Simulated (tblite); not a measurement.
Geometry relaxation of C4H9F3Si2 (part 1 of 2)

C4H9F3Si2, SMILES C=C[Si@H](C[SiH3])C(F)(F)F, computed with GFN2-xTB geometry optimisation, gas phase (tblite 0.8.0).

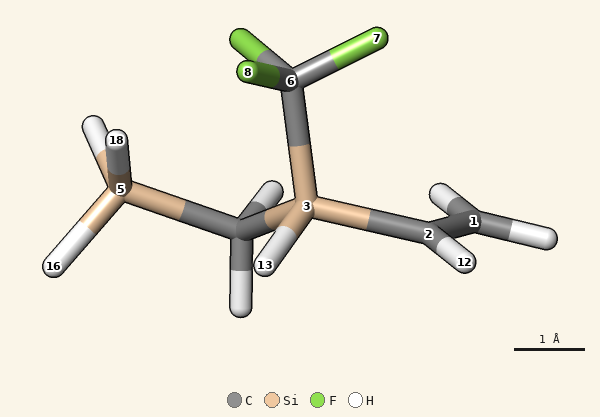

Fig. 1: The starting structure (stick view, seen at a tilt; atoms are numbered from 1 in the order of the input). Bond lengths as drawn: C–C 1.34 Å, C–F 1.36 to 1.39 Å, C–H 1.07 to 1.11 Å, C–Si 1.81 to 1.88 Å and H–Si 1.47 to 1.49 Å.

## Input
```
{"job": {"kind": "relax", "xc": "GFN2-xTB", "basis": "xTB"}, "charge": 0, "multiplicity": 1}
C      2.711200    -0.541700    -0.625300
C      2.082100    -0.016200     0.435100
Si     0.287500     0.185000     0.394400
C     -0.613200    -1.178700    -0.529600
Si    -2.422500    -0.703000    -0.557900
C     -0.166900     1.804100    -0.399000
F      0.991000     2.440400    -0.837800
F     -0.800400     2.622100     0.513800
F     -0.965800     1.591800    -1.476500
H      2.173800    -0.840700    -1.515300
H      3.775400    -0.657200    -0.575100
H      2.652900     0.272800     1.345900
H     -0.212700     0.111400     1.789400
H     -0.251200    -1.230100    -1.576100
H     -0.493500    -2.160900    -0.019300
H     -3.251200    -1.614900     0.273200
H     -2.935100    -0.728400    -1.937600
H     -2.570100     0.650500     0.021300
```

The first line tells a small driver script what to run in tblite; the rest is the geometry in Å.

Launch command:
```bash
OMP_NUM_THREADS=1 python <driver script> task.json out
```

## The program's output
```
step      E/eV     max force
  0    -836.36076    2.888
  1    -836.61246    1.224
  2    -836.72051    1.030
  3    -836.80301    0.753
  4    -836.84844    0.401
  5    -836.86753    0.435
  6    -836.89195    0.398
  7    -836.90691    0.320
  8    -836.91733    0.321
  9    -836.92650    0.247
 10    -836.93830    0.328
 11    -836.95165    0.409
 12    -836.96420    0.356
 13    -836.97240    0.184
 14    -836.97802    0.219
 15    -836.98477    0.310
 16    -836.99235    0.273
 17    -836.99863    0.217
 18    -837.00290    0.133
 19    -837.00592    0.136
 20    -837.00832    0.147
 21    -837.01034    0.106
 22    -837.01179    0.071
 23    -837.01280    0.069
 24    -837.01368    0.083
 25    -837.01450    0.065
 26    -837.01528    0.069
 27    -837.01608    0.074
 28    -837.01687    0.072
 29    -837.01754    0.070
 30    -837.01803    0.054
 31    -837.01841    0.041
 32    -837.01874    0.047
 33    -837.01902    0.036
 34    -837.01922    0.033
 35    -837.01938    0.035
 36    -837.01958    0.057
 37    -837.01985    0.063
 38    -837.02016    0.057
 39    -837.02044    0.051
 40    -837.02071    0.047
 41    -837.02103    0.057
 42    -837.02145    0.068
 43    -837.02195    0.076
 44    -837.02240    0.063
 45    -837.02278    0.057
 46    -837.02316    0.055
 47    -837.02355    0.056
 48    -837.02389    0.058
 49    -837.02414    0.034
 50    -837.02437    0.039
 51    -837.02467    0.042
 52    -837.02502    0.064
 53    -837.02534    0.055
 54    -837.02556    0.036
 55    -837.02578    0.037
 56    -837.02610    0.048
 57    -837.02654    0.072
 58    -837.02706    0.066
 59    -837.02760    0.054
 60    -837.02812    0.100
 61    -837.02872    0.098
 62    -837.02959    0.094
 63    -837.03067    0.148
 64    -837.03115    0.052
 65    -837.03181    0.052
 66    -837.03218    0.225
 67    -837.03384    0.065
 68    -837.03492    0.064
 69    -837.02541    0.672
 70    -837.03785    0.074
 71    -837.03929    0.066
 72    -837.02409    0.748
 73    -837.04087    0.070
 74    -837.04186    0.050
 75    -837.03833    0.442
 76    -837.04332    0.042
 77    -837.04395    0.055
 78    -837.04459    0.165
 79    -837.04510    0.085
 80    -837.04563    0.044
 81    -837.04656    0.050
 82    -837.04725    0.059
 83    -837.04802    0.089
 84    -837.04902    0.079
 85    -837.05105    0.058
 86    -837.05170    0.071
 87    -837.05235    0.069
 88    -837.05307    0.102
 89    -837.05454    0.160
 90    -837.05584    0.153
 91    -837.05730    0.126
 92    -837.05902    0.110
 93    -837.06152    0.120
 94    -837.06475    0.163
 95    -837.04466    0.701
 96    -837.06681    0.094
 97    -837.06797    0.069
 98    -837.05854    0.589
 99    -837.07048    0.060
100    -837.07186    0.057
101    -837.06008    0.647
102    -837.07402    0.055
103    -837.07539    0.055
104    -837.06849    0.591
105    -837.07835    0.057
106    -837.07983    0.069
107    -837.08098    0.318
108    -837.08330    0.094
109    -837.08424    0.078
110    -837.08626    0.116
111    -837.08694    0.106
112    -837.08765    0.064
113    -837.08893    0.050
114    -837.08950    0.099
115    -837.08993    0.052
116    -837.09031    0.037
117    -837.09054    0.029
118    -837.09068    0.025
119    -837.09087    0.025
120    -837.09099    0.030
121    -837.09113    0.028
122    -837.09133    0.028
123    -837.09159    0.033
124    -837.09182    0.041
125    -837.09208    0.042
126    -837.09235    0.036
127    -837.09264    0.032
128    -837.09296    0.039
129    -837.09332    0.046
130    -837.09372    0.043
131    -837.09412    0.043
132    -837.09456    0.049
133    -837.09516    0.064
134    -837.09593    0.080
135    -837.09674    0.078
136    -837.09758    0.077
137    -837.09820    0.040
138    -837.09838    0.038
139    -837.09876    0.042
140    -837.09901    0.042
141    -837.09928    0.036
142    -837.09947    0.033
143    -837.09964    0.030
144    -837.09979    0.034
145    -837.09995    0.035
146    -837.10011    0.032
147    -837.10023    0.032
148    -837.10033    0.024
149    -837.10042    0.022
150    -837.10053    0.020
151    -837.10068    0.023
152    -837.10085    0.029
153    -837.10104    0.028
154    -837.10123    0.023
155    -837.10141    0.028
156    -837.10159    0.032
157    -837.10185    0.042
158    -837.10222    0.042
159    -837.10262    0.045
160    -837.10297    0.050
161    -837.10315    0.094
162    -837.10359    0.046
163    -837.10391    0.032
164    -837.10430    0.040
165    -837.10463    0.034
166    -837.10492    0.048
167    -837.10521    0.046
168    -837.10553    0.043
169    -837.10606    0.051
170    -837.10652    0.055
171    -837.10693    0.042
172    -837.10722    0.030
173    -837.10743    0.032
174    -837.10758    0.020
175    -837.10767    0.018
176    -837.10776    0.019
177    -837.10782    0.022
178    -837.10790    0.022
179    -837.10800    0.025
180    -837.10815    0.028
181    -837.10834    0.025
182    -837.10851    0.026
183    -837.10862    0.023
184    -837.10871    0.022
185    -837.10884    0.023
186    -837.10904    0.034
187    -837.10930    0.042
188    -837.10960    0.039
189    -837.10983    0.044
190    -837.11005    0.040
191    -837.11021    0.029
192    -837.11041    0.027
193    -837.11055    0.031
194    -837.11071    0.036
195    -837.11089    0.036
196    -837.11114    0.031
197    -837.11141    0.026
198    -837.11160    0.025
199    -837.11173    0.030
200    -837.11179    0.038
201    -837.11189    0.019
202    -837.11197    0.018
203    -837.11207    0.027
204    -837.11217    0.025
205    -837.11228    0.022
206    -837.11237    0.021
207    -837.11245    0.024
208    -837.11253    0.028
209    -837.11264    0.032
210    -837.11280    0.035
211    -837.11303    0.036
212    -837.11333    0.044
213    -837.11366    0.040
214    -837.11397    0.037
215    -837.11422    0.042
216    -837.11435    0.060
217    -837.11453    0.040
218    -837.11468    0.031
219    -837.11481    0.023
220    -837.11494    0.032
221    -837.11509    0.044
222    -837.11531    0.036
223    -837.11554    0.026
224    -837.11573    0.028
225    -837.11587    0.034
226    -837.11599    0.030
227    -837.11610    0.024
228    -837.11619    0.024
229    -837.11626    0.025
230    -837.11633    0.026
231    -837.11639    0.018
232    -837.11644    0.015
233    -837.11648    0.015
234    -837.11651    0.015
235    -837.11654    0.015
236    -837.11659    0.015
237    -837.11664    0.016
238    -837.11669    0.022
239    -837.11675    0.024
240    -837.11682    0.025
241    -837.11687    0.023
242    -837.11691    0.021
243    -837.11695    0.020
244    -837.11700    0.015
245    -837.11704    0.016
246    -837.11710    0.019
247    -837.11715    0.014
248    -837.11719    0.012
249    -837.11722    0.014
250    -837.11725    0.013
251    -837.11728    0.014
252    -837.11730    0.010
253    -837.11732    0.011
254    -837.11734    0.011
255    -837.11735    0.007
```

## Trajectory as extended XYZ (Å, eV, eV/Å), 12 of the 256 frames kept, from step=0 to step=255
```
18
Properties=species:S:1:pos:R:3:forces:R:3 step=0 energy=-836.36076
C     2.7112   -0.5417   -0.6253   -0.0910   0.4300   0.9450
C     2.0821   -0.0162    0.4351    2.1760  -0.2150  -0.1370
Si    0.2875    0.1850    0.3944   -1.0930  -1.9550   1.8230
C    -0.6132   -1.1787   -0.5296    0.4960  -0.5960  -0.3490
Si   -2.4225   -0.7030   -0.5579   -1.5590   0.1530   0.0630
C    -0.1669    1.8041   -0.3990    0.2190   1.2960  -0.2170
F     0.9910    2.4404   -0.8378   -1.5190  -0.0570   0.2310
F    -0.8004    2.6221    0.5138    0.5040  -0.2420  -1.3860
F    -0.9658    1.5918   -1.4765    0.4970   1.0380   0.3240
H     2.1738   -0.8407   -1.5153    0.2720   0.0420   0.1690
H     3.7754   -0.6572   -0.5751    0.2340  -0.2040  -0.3700
H     2.6529    0.2728    1.3459   -0.3330  -0.2730  -0.8880
H    -0.2127    0.1114    1.7894    0.0000   0.3520  -0.1840
H    -0.2512   -1.2301   -1.5761   -0.1000  -0.3110   0.6400
H    -0.4935   -2.1609   -0.0193    0.1860   0.7180  -0.5990
H    -3.2512   -1.6149    0.2732    0.2920   0.1570  -0.1960
H    -2.9351   -0.7284   -1.9376    0.0870   0.0160   0.1660
H    -2.5701    0.6505    0.0213   -0.2670  -0.3510  -0.0350
18
Properties=species:S:1:pos:R:3:forces:R:3 step=23 energy=-837.01280
C     2.8399   -0.5593   -0.6237    0.0050  -0.0030  -0.0150
C     2.1706   -0.0862    0.4182    0.0370   0.0150  -0.0080
Si    0.3001    0.1145    0.5055   -0.0420  -0.0120   0.0160
C    -0.7265   -1.1223   -0.4850    0.0230  -0.0490  -0.0070
Si   -2.6114   -0.7546   -0.5646   -0.0660  -0.0180  -0.0030
C    -0.0777    1.8237   -0.3750    0.0150   0.0630  -0.0230
F     1.0228    2.5127   -0.7416    0.0260   0.0190   0.0360
F    -0.7842    2.6525    0.4233   -0.0080   0.0320  -0.0240
F    -0.8086    1.6904   -1.5041   -0.0110   0.0200  -0.0350
H     2.3481   -0.9111   -1.5151   -0.0450   0.0000  -0.0170
H     3.9168   -0.6128   -0.6406    0.0220  -0.0220   0.0290
H     2.7424    0.2439    1.2768   -0.0020   0.0150   0.0240
H    -0.1668    0.3489    1.8763    0.0420  -0.0450  -0.0020
H    -0.3394   -1.1576   -1.5039   -0.0130   0.0390  -0.0210
H    -0.5692   -2.1201   -0.0807   -0.0110  -0.0290   0.0390
H    -3.2974   -1.8055    0.1961    0.0120   0.0210  -0.0050
H    -3.0425   -0.7974   -1.9622    0.0120  -0.0080   0.0130
H    -2.9257    0.5466    0.0239    0.0030  -0.0400   0.0020
18
Properties=species:S:1:pos:R:3:forces:R:3 step=46 energy=-837.02316
C     2.8315   -0.5844   -0.6313   -0.0150  -0.0090  -0.0040
C     2.1629   -0.0756    0.3939    0.0070   0.0070   0.0140
Si    0.2923    0.1439    0.4822   -0.0160   0.0120  -0.0150
C    -0.7377   -1.1103   -0.4869    0.0070  -0.0010  -0.0100
Si   -2.6350   -0.7981   -0.5511    0.0310  -0.0160   0.0040
C    -0.0481    1.8800   -0.3723    0.0120  -0.0190   0.0000
F     1.0782    2.5825   -0.6184   -0.0190   0.0160   0.0100
F    -0.8280    2.6870    0.3789    0.0020  -0.0260  -0.0240
F    -0.6756    1.7672   -1.5644    0.0010   0.0140   0.0040
H     2.3350   -0.9346   -1.5208   -0.0090  -0.0240  -0.0180
H     3.9070   -0.6722   -0.6305   -0.0100   0.0070  -0.0050
H     2.7338    0.2598    1.2511    0.0060   0.0070   0.0320
H    -0.1571    0.3408    1.8629    0.0160   0.0080   0.0180
H    -0.3691   -1.1476   -1.5129    0.0070   0.0120   0.0040
H    -0.5484   -2.0976   -0.0662   -0.0250   0.0050  -0.0200
H    -3.2923   -1.8657    0.2039   -0.0080  -0.0400   0.0370
H    -3.0760   -0.8546   -1.9432    0.0050   0.0080  -0.0280
H    -2.9823    0.4859    0.0487    0.0090   0.0400   0.0040
18
Properties=species:S:1:pos:R:3:forces:R:3 step=70 energy=-837.03785
C     2.7639   -0.6832   -0.6305    0.0210  -0.0370  -0.0020
C     2.1513   -0.0721    0.3732   -0.0070  -0.0060  -0.0030
Si    0.2881    0.1882    0.4774    0.0070   0.0150   0.0210
C    -0.7185   -1.0555   -0.5307    0.0020   0.0380   0.0200
Si   -2.6270   -0.8421   -0.5143   -0.0020   0.0050   0.0170
C    -0.0307    1.9322   -0.3585    0.0330  -0.0390   0.0230
F     1.0321    2.7574   -0.2710    0.0550   0.0480   0.0100
F    -1.0567    2.6000    0.2085   -0.0650   0.0090   0.0050
F    -0.3240    1.8513   -1.6734   -0.0230  -0.0210  -0.0410
H     2.2218   -1.0962   -1.4647   -0.0270   0.0000  -0.0250
H     3.8339   -0.8078   -0.6706    0.0430   0.0160   0.0290
H     2.7548    0.3126    1.1868    0.0090   0.0190  -0.0230
H    -0.1319    0.4122    1.8643   -0.0230  -0.0440  -0.0070
H    -0.3813   -1.0002   -1.5667   -0.0030   0.0060  -0.0070
H    -0.4648   -2.0566   -0.1842   -0.0240  -0.0050  -0.0150
H    -3.1863   -1.9148    0.3126   -0.0030   0.0010   0.0110
H    -3.1283   -0.9704   -1.8837    0.0060  -0.0070   0.0030
H    -3.0053    0.4514    0.0491    0.0020   0.0020  -0.0170
18
Properties=species:S:1:pos:R:3:forces:R:3 step=93 energy=-837.06152
C     2.7407   -0.8226   -0.6070   -0.0360   0.0340   0.0080
C     2.1646   -0.0593    0.3120   -0.0050  -0.0110  -0.0020
Si    0.3055    0.2122    0.4536   -0.0190  -0.0040   0.0220
C    -0.7322   -0.9483   -0.6152    0.0000  -0.0170  -0.0050
Si   -2.6407   -0.8662   -0.4553   -0.0320   0.0000   0.0010
C     0.0061    1.9869   -0.3144   -0.0250   0.0060  -0.0770
F     0.8447    2.9326    0.1622   -0.0890  -0.0640  -0.0490
F    -1.2455    2.4473   -0.0917    0.0850   0.0370   0.0390
F     0.1561    1.9938   -1.6602    0.0420   0.0260   0.1050
H     2.1554   -1.3723   -1.3267    0.0370   0.0070  -0.0210
H     3.8113   -0.9288   -0.6931   -0.0190  -0.0180   0.0530
H     2.7933    0.4608    1.0258    0.0280   0.0250  -0.0520
H    -0.1233    0.3494    1.8490    0.0030   0.0020  -0.0100
H    -0.4758   -0.7758   -1.6613    0.0210   0.0350  -0.0100
H    -0.4252   -1.9692   -0.3948    0.0180  -0.0550  -0.0180
H    -3.0334   -1.8796    0.5291   -0.0130   0.0070  -0.0080
H    -3.1985   -1.1974   -1.7708   -0.0180  -0.0170   0.0460
H    -3.1119    0.4429   -0.0174    0.0220   0.0070  -0.0220
```

The GFN2-xTB geometry optimisation behind this (18 atoms in its input) took 7.8 s of wall time on one thread of Intel Xeon at 2.5 GHz, with a peak memory of 0.18 GiB. The host was shared with other jobs, which can slow a run.
